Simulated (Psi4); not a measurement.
Run report: SiCl2, frequency calculation

- system: SiCl2, SMILES Cl[Si]Cl
- method: PBE0/cc-pVDZ, RKS (Psi4 1.11)

The geometry was optimised with PBE0/cc-pVDZ.

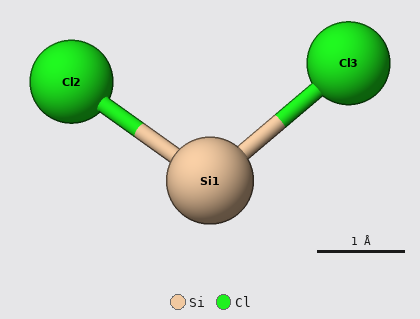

Fig. 1: The input geometry (ball-and-stick view, seen at a tilt; atoms are numbered from 1 in the order of the input).

## The input (run.py)
```python
import numpy as np
from ase.calculators.psi4 import Psi4
from ase.io import read
from ase.vibrations import Vibrations

a = read('cl2si.xyz')
calc = Psi4(atoms=a, method='pbe0', basis='cc-pVDZ', memory='1600MB', num_threads=1, charge=0, multiplicity=1, label='cl2si')
a.calc = calc

vib = Vibrations(a, delta=0.005)
vib.run()
vib.summary()
```

## File cl2si.xyz
```
3
Cl2Si
Si     0.005256    -0.007199    -0.900594
Cl     1.617505    -0.019348     0.456823
Cl    -1.622737     0.026498     0.437532
```

Run as:
```bash
python run.py
```

## What the program printed
```
gradient() will perform analytic gradient computation.

   => Loading Basis Set <=

    Name: CC-PVDZ
    Role: ORBITAL
    Keyword: BASIS

         ---------------------------------------------------------
                                   SCF
                              RKS Reference
                        1 Threads,   1525 MiB Core
         ---------------------------------------------------------

  ==> Geometry <==

    Molecular point group: c1
    Full point group: C1

    Geometry (in Angstrom), charge = 0, multiplicity = 1:

       Center              X                  Y                   Z               Mass
    ------------   -----------------  -----------------  -----------------  -----------------
         SI           0.005622751227    -0.007695569324    -0.964461475238    27.976926534650
         CL           1.617871751227    -0.019844569324     0.392955524762    34.968852682000
         CL          -1.622370248773     0.026001430676     0.378664524762    34.968852682000

  Running in c1 symmetry.

  Rotational constants: A =      0.46265  B =      0.09181  C =      0.07661 [cm^-1]
  Rotational constants: A =  13869.79602  B =   2752.42368  C =   2296.65807 [MHz]
  Nuclear repulsion =  166.615599954923653

  Charge       = 0
  Multiplicity = 1
  Electrons    = 48
  Nalpha       = 24
  Nbeta        = 24

  ==> Algorithm <==

  SCF Algorithm Type is DF.
  DIIS enabled.
  MOM disabled.
  Fractional occupation disabled.
  Guess Type is SAD.
  Energy threshold   = 1.00e-08
  Density threshold  = 1.00e-08
  Integral threshold = 1.00e-12

  ==> Primary Basis <==

  Basis Set: CC-PVDZ
    Blend: CC-PVDZ
    Number of shells: 24
    Number of basis functions: 54
    Number of Cartesian functions: 57
    Spherical Harmonics?: true
    Max angular momentum: 2

  ==> DFT Potential <==

   => LibXC <=

    Version 7.1.2

   => Composite Functional: PBE0 <=

    PBE0 Hyb-GGA Exchange-Correlation Functional

    Deriv               =              1
    GGA                 =           TRUE
    Meta                =          FALSE

    Exchange Hybrid     =           TRUE
    MP2 Hybrid          =          FALSE

   => Exchange Functionals <=

    0.7500   Perdew, Burke & Ernzerhof

   => Exact (HF) Exchange <=

    0.2500               HF

   => Correlation Functionals <=

    1.0000   Perdew, Burke & Ernzerhof

   => LibXC Density Thresholds  <==

    XC_HYB_GGA_XC_PBEH:  1.00E-15

   => Molecular Quadrature <=

    Radial Scheme          =       TREUTLER
    Pruning Scheme         =           NONE
    Nuclear Scheme         =       TREUTLER

    Blocking Scheme        =         OCTREE
    BS radius alpha        =              1
    Pruning alpha          =              1
    Radial Points          =             75
    Spherical Points       =            302
    Total Points           =          62731
    Total Blocks           =            548
    Max Points             =            256
    Max Functions          =             54
    Weights Tolerance      =       1.00E-15

   => Loading Basis Set <=

    Name: (CC-PVDZ AUX)
    Role: JKFIT
    Keyword: DF_BASIS_SCF

  ==> Integral Setup <==

  DFHelper Memory: AOs need 0.009 GiB; user supplied 1.028 GiB.
  SCF_SUBTYPE=INCORE selected. In-core MEM_DF algorithm will be used.
  Using in-core AOs.

  ==> MemDFJK: Density-Fitted J/K Matrices <==

    J tasked:                   Yes
    K tasked:                   Yes
    wK tasked:                   No
    Memory [MiB]:              1052
    Algorithm:                 Core
    Schwarz Cutoff:           1E-12
    Mask sparsity (%):       0.0000
    Fitting Condition:        1E-10

   => Auxiliary Basis Set <=

  Basis Set: (CC-PVDZ AUX)
    Blend: CC-PVDZ-JKFIT
    Number of shells: 108
    Number of basis functions: 336
    Number of Cartesian functions: 390
    Spherical Harmonics?: true
    Max angular momentum: 3

  Cached 100.0% of DFT collocation blocks in 0.090 [GiB].

  Minimum eigenvalue in the overlap matrix is 1.9974120400E-02.
  Reciprocal condition number of the overlap matrix is 6.5787051892E-03.
    Using symmetric orthogonalization.

  ==> Pre-Iterations <==

  SCF Guess: Superposition of Atomic Densities via on-the-fly atomic UHF (no occupation information).

   -------------------------
    Irrep   Nso     Nmo
   -------------------------
     A         54      54
   -------------------------
    Total      54      54
   -------------------------

  ==> Iterations <==

                           Total Energy        Delta E     RMS |[F,P]|

   @DF-RKS iter SAD: -1209.28070891282459   -1.20928e+03   0.00000e+00
   @DF-RKS iter   1: -1209.51138215120909   -2.30673e-01   4.33988e-03 DIIS/ADIIS
   @DF-RKS iter   2: -1209.51051519726320    8.66954e-04   4.24718e-03 DIIS/ADIIS
   @DF-RKS iter   3: -1209.54082117154212   -3.03060e-02   7.85450e-04 DIIS/ADIIS
   @DF-RKS iter   4: -1209.54211721221350   -1.29604e-03   1.11116e-04 DIIS/ADIIS
   @DF-RKS iter   5: -1209.54213872650848   -2.15143e-05   1.42412e-05 DIIS
   @DF-RKS iter   6: -1209.54213916024719   -4.33739e-07   4.48475e-06 DIIS
   @DF-RKS iter   7: -1209.54213919382391   -3.35767e-08   6.50889e-07 DIIS
   @DF-RKS iter   8: -1209.54213919479844   -9.74524e-10   1.20568e-07 DIIS
   @DF-RKS iter   9: -1209.54213919482436   -2.59206e-11   4.74748e-08 DIIS
   @DF-RKS iter  10: -1209.54213919482845   -4.09273e-12   9.17453e-10 DIIS
  Energy and wave function converged.

  ==> Post-Iterations <==

   Electrons on quadrature grid:
      Ntotal   =   48.0000050097 ; deviation = 5.010e-06

    Orbital Energies [Eh]
    ---------------------

    Doubly Occupied:

       1A   -101.723481     2A   -101.723005     3A    -66.362250
       4A     -9.541037     5A     -9.540501     6A     -7.272128
       7A     -7.271602     8A     -7.268593     9A     -7.268059
      10A     -7.266710    11A     -7.266179    12A     -5.422657
      13A     -3.757684    14A     -3.755445    15A     -3.752378
      16A     -0.871222    17A     -0.845119    18A     -0.529653
      19A     -0.422535    20A     -0.385169    21A     -0.380766
      22A     -0.351203    23A     -0.334431    24A     -0.289670

    Virtual:

      25A     -0.110370    26A     -0.002494    27A      0.011204
      28A      0.207665    29A      0.261841    30A      0.270349
      31A      0.279758    32A      0.306749    33A      0.331768
      34A      0.343053    35A      0.396198    36A      0.403908
      37A      0.543953    38A      0.581727    39A      0.583732
      40A      0.602647    41A      0.615542    42A      0.675875
      43A      0.725169    44A      0.728255    45A      0.729745
      46A      0.744045    47A      0.782072    48A      0.813333
      49A      0.825749    50A      0.838783    51A      0.854956
      52A      0.940346    53A      1.218671    54A      1.246258

    Final Occupation by Irrep:
              A
    DOCC [    24 ]
    NA   [    24 ]
    NB   [    24 ]

  @DF-RKS Final Energy: -1209.54213919482845

   => Energetics <=

    Nuclear Repulsion Energy =            166.6155999549236526
    One-Electron Energy =               -2004.0061148515353580
    Two-Electron Energy =                 685.9782122353515206
    DFT Exchange-Correlation Energy =     -58.1298365335681311
    Empirical Dispersion Energy =           0.0000000000000000
    VV10 Nonlocal Energy =                  0.0000000000000000
    Total Energy =                      -1209.5421391948282235

Computation Completed

Properties will be evaluated at   0.000000,   0.000000,   0.000000 [a0]

Properties computed using the SCF density matrix

 Multipole Moments:

 ------------------------------------------------------------------------------------
     Multipole            Electronic (a.u.)      Nuclear  (a.u.)        Total (a.u.)
 ------------------------------------------------------------------------------------

 L = 1.  Multiply by 2.5417464519 to convert [e a0] to [Debye]
 Dipole X            :          0.0052180            0.0042407            0.0094586
 Dipole Y            :          0.0017682           -0.0058040           -0.0040357
 Dipole Z            :          0.2332989           -0.7273930           -0.4940941
 Magnitude           :                                                    0.4942011

 ------------------------------------------------------------------------------------

	total time  =          2 seconds =       0.03 minutes

         ------------------------------------------------------------
                                   SCF GRAD
         ------------------------------------------------------------

  ==> Geometry <==

    Molecular point group: c1
    Full point group: C1

    Geometry (in Angstrom), charge = 0, multiplicity = 1:

       Center              X                  Y                   Z               Mass
    ------------   -----------------  -----------------  -----------------  -----------------
         SI           0.005622751227    -0.007695569324    -0.964461475238    27.976926534650
         CL           1.617871751227    -0.019844569324     0.392955524762    34.968852682000
         CL          -1.622370248773     0.026001430676     0.378664524762    34.968852682000

  Nuclear repulsion =  166.615599954923653

  ==> Basis Set <==

  Basis Set: CC-PVDZ
    Blend: CC-PVDZ
    Number of shells: 24
    Number of basis functions: 54
    Number of Cartesian functions: 57
    Spherical Harmonics?: true
    Max angular momentum: 2

  ==> DFJKGrad: Density-Fitted SCF Gradients <==

    Gradient:                    1
    J tasked:                  Yes
    K tasked:                  Yes
    wK tasked:                  No
    Integrals threads:           1
    Memory [MiB]:             1144
    Schwarz Cutoff:          1E-12
    Fitting Condition:       1E-10

   => Auxiliary Basis Set <=

  Basis Set: (CC-PVDZ AUX)
    Blend: CC-PVDZ-JKFIT
    Number of shells: 108
    Number of basis functions: 336
    Number of Cartesian functions: 390
    Spherical Harmonics?: true
    Max angular momentum: 3

  ==> DFT Potential <==

   => LibXC <=

    Version 7.1.2

   => Composite Functional: PBE0 <=

    PBE0 Hyb-GGA Exchange-Correlation Functional

    Deriv               =              1
    GGA                 =           TRUE
    Meta                =          FALSE

    Exchange Hybrid     =           TRUE
    MP2 Hybrid          =          FALSE

   => Exchange Functionals <=

    0.7500   Perdew, Burke & Ernzerhof

   => Exact (HF) Exchange <=

    0.2500               HF

   => Correlation Functionals <=

    1.0000   Perdew, Burke & Ernzerhof

   => LibXC Density Thresholds  <==

    XC_HYB_GGA_XC_PBEH:  1.00E-15

   => Molecular Quadrature <=

    Radial Scheme          =       TREUTLER
    Pruning Scheme         =           NONE
    Nuclear Scheme         =       TREUTLER

    Blocking Scheme        =         OCTREE
    BS radius alpha        =              1
    Pruning alpha          =              1
    Radial Points          =             75
    Spherical Points       =            302
    Total Points           =          62731
    Total Blocks           =            548
    Max Points             =            256
    Max Functions          =             54
    Weights Tolerance      =       1.00E-15

  -Total Gradient:
     Atom            X                  Y                   Z
    ------   -----------------  -----------------  -----------------
       1        0.000647435873    -0.000018608702    -0.001193653520
       2       -0.000909235550     0.000016159653     0.000413257487
       3        0.000257775522     0.000003905975     0.000957671921

	total time  =          1 seconds =       0.02 minutes
```

## Standard output
```
---------------------
  #    meV     cm^-1
---------------------
  0    1.8i     14.8i
  1    1.5i     12.1i
  2    0.2i      1.3i
  3    0.1i      0.9i
  4    0.0       0.3
  5    2.0      15.8
  6   24.4     196.6
  7   63.3     510.9
  8   64.0     516.1
---------------------
Zero-point energy: 0.077 eV
```

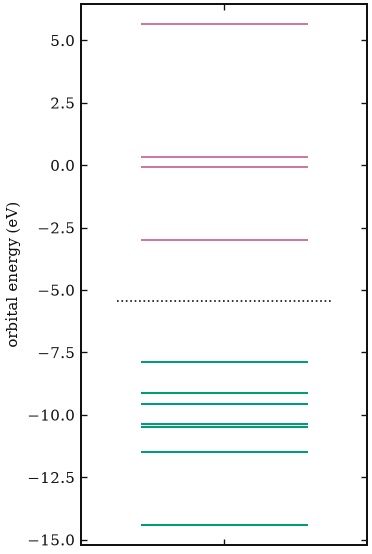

Fig. 2: Orbital energies near the frontier; the dotted line parts filled from empty levels, and levels within 0.02 eV of each other stand side by side. Highest filled −7.87 eV, lowest empty −3.00 eV, 4.87 eV apart.

## Summary

| quantity | value |
| --- | --- |
| outcome | converged |
| total energy | −1209.542144 hartree |
| basis functions | 54 |
| HOMO | −7.87 eV |
| LUMO | −3.00 eV |
| dipole moment | 1.24 D |
| hardware | 1 thread of Intel Xeon (Sapphire Rapids), 16 GiB of memory available, shared host |
| wall time | 57 s |
| peak memory | 0.57 GiB |
